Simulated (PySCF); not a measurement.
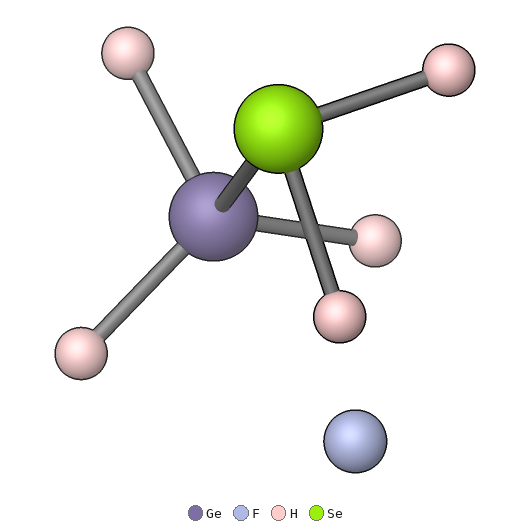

(Drawn from a calculation with PySCF.)

A ball-and-stick model of a molecule. Every bond is drawn as one stick, whatever its order.

Geometry: start.

Count the atoms of each element.

FGeH5Se, 8 atoms: 1 fluorine, 1 germanium, 5 hydrogen and 1 selenium. Judged by distances it falls into 2 fragments: GeH5Se, F.

Count the bonded pairs by element.

3 Ge–H, 2 Se–H, 1 Ge–Se. Sticks follow a distance rule.

Cost: the PBE0-D4/def2-SVP run behind this (8 atoms in its input) took 99 s of wall time on 4 threads of Arm Neoverse V1. The host was shared with other jobs.
